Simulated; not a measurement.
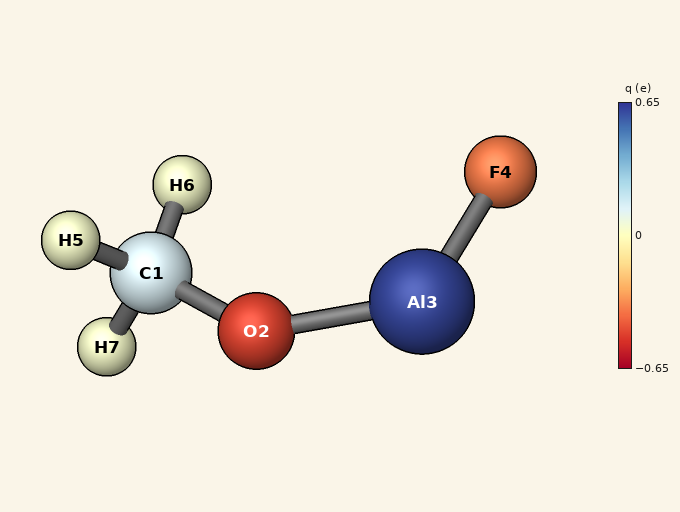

Atoms are coloured by their Mulliken charges. State: neutral, doublet. The geometry was computed by an optimisation with PBE-D4/def2-SVP. No frequency run is at hand to confirm it as a minimum. Level of theory: UKS PBE-D4/def2-SVP.

Question: Which atom carries the highest charge (most positive or least negative)?

Answer: Al3 (0.61 e).

Question: And the lowest?

Answer: O2 (−0.48 e).

Give the Mulliken charges atom by atom.

```csv
atom,value (e)
C1,0.13
O2,−0.48
Al3,0.61
F4,−0.36
H5,0.03
H6,0.03
H7,0.03
```

Mulliken values depend strongly on the basis set and can even reverse the polarity of a bond.

Run time: the run behind this (7 atoms in its input) took 14 s of wall time on 4 threads (processor not recorded). The program was a development build.
